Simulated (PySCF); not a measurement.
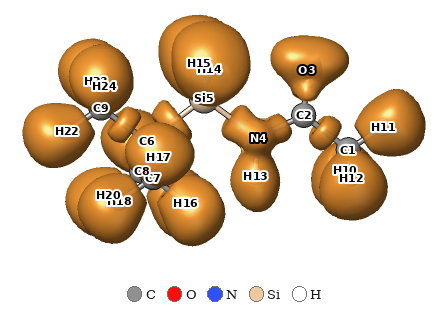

The picture shows: C$_{6}$H$_{15}$NOSi. Isosurface of the ELF at 0.75 (orange), seen across its widest extent. Only the valence region is drawn (cores and ρ < 0.01 e/Å³ removed).

Geometry: PBE0-D3(BJ)/def2-SVP.

Computed with PySCF, PBE0/pcSseg-1, SCF density, gas phase, non-relativistic.

```xyz
24

C     3.6357    0.2716    0.4074
C     2.5893    1.1608    1.0344
O     2.8622    2.1629    1.6685
N     1.2825    0.7976    0.8584
Si    0.0266    1.8299    1.5742
C    -1.6433    1.0346    1.1354
C    -1.7160   -0.3816    1.7129
C    -1.8213    0.9957   -0.3849
C    -2.7397    1.9030    1.7613
H     3.5214    0.2584   -0.6877
H     4.6304    0.6534    0.6632
H     3.5352   -0.7639    0.7674
H     1.0793   -0.0406    0.3269
H     0.1864    1.8818    3.0563
H     0.0980    3.2033    0.9964
H    -0.9612   -1.0522    1.2708
H    -1.5645   -0.3874    2.8043
H    -2.7054   -0.8302    1.5135
H    -1.0516    0.3814   -0.8801
H    -2.8025    0.5626   -0.6486
H    -1.7745    2.0034   -0.8279
H    -3.7375    1.4870    1.5358
H    -2.7180    2.9341    1.3725
H    -2.6453    1.9552    2.8581
```

Q: What do the ELF domains correspond to?

A: The ELF exceeds this value in four regions between bonded C–C atoms (shared pairs), one region between bonded C–Si atoms (shared pairs), 14 regions around hydrogen nuclei, one region on O in which the atom's valence shell and bonds are merged and one joined region spread over several atoms (H, N), in which their bonds and any lone pairs are merged.

Values along some short contacts:
C–O (1.22 Å): the ELF peaks at about 0.85 between the atoms; a multiple bond. C–N (1.37 Å): the ELF peaks at about 0.90 between the atoms (localised, covalent bonding).

Cost: the PBE0/pcSseg-1 NMR shielding run behind this (24 atoms in its input) took 2 min (wall time) on one thread of Arm Neoverse N1, with a peak memory of 1.2 GiB. The host was shared, so the time is rough.
